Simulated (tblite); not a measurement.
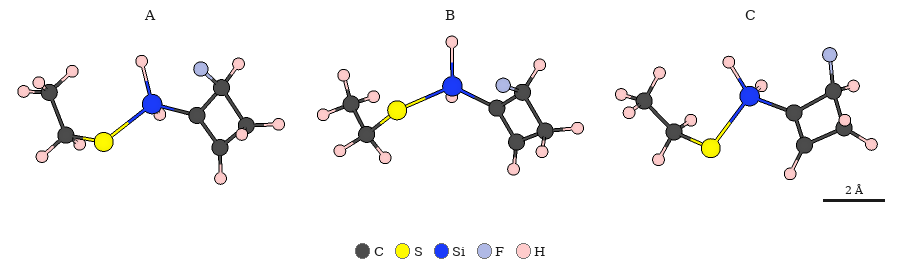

3 geometries from one relaxation of C₆H₁₁FSSi, in shuffled order. Style: ball-and-stick. Shown at a tilt.

The calculation used tblite, GFN2-xTB geometry optimisation, gas phase. 

**Put them in the order of the run, from the start to the converged end.**

B, A, C. They are steps 0, 137, 225, at +14.7 kcal/mol, +1.63 kcal/mol relative to the last. An H atom moves most after the best rigid fit: 1.91 Å. By element the largest moves are H 1.91 Å, F 1.81 Å, S 1.64 Å, C 1.01 Å, Si 0.34 Å. Some distances before and after: C–C 1.485 → 1.547 Å, C–C 1.462 → 1.512 Å, C–H 1.138 → 1.089 Å, C–C 1.297 → 1.339 Å. Among the angles between lasting bonds that change: C–S–Si 110.1° → 101.1°, S–C–H 112.6° → 104.7°, S–Si–C 108.9° → 104.9°. Among other motions, torsion angles change about C–Si by about 85°, S–Si by about 45°, C–C by about 20°. The energy falls by 14.7 kcal/mol in 225 geometry steps.

Cost: the GFN2-xTB geometry optimisation behind this (20 atoms in its input) needed 2 s of wall time on one thread of Arm Neoverse V2, with a peak memory of 0.18 GiB. The host was shared with other jobs, which can slow a run.
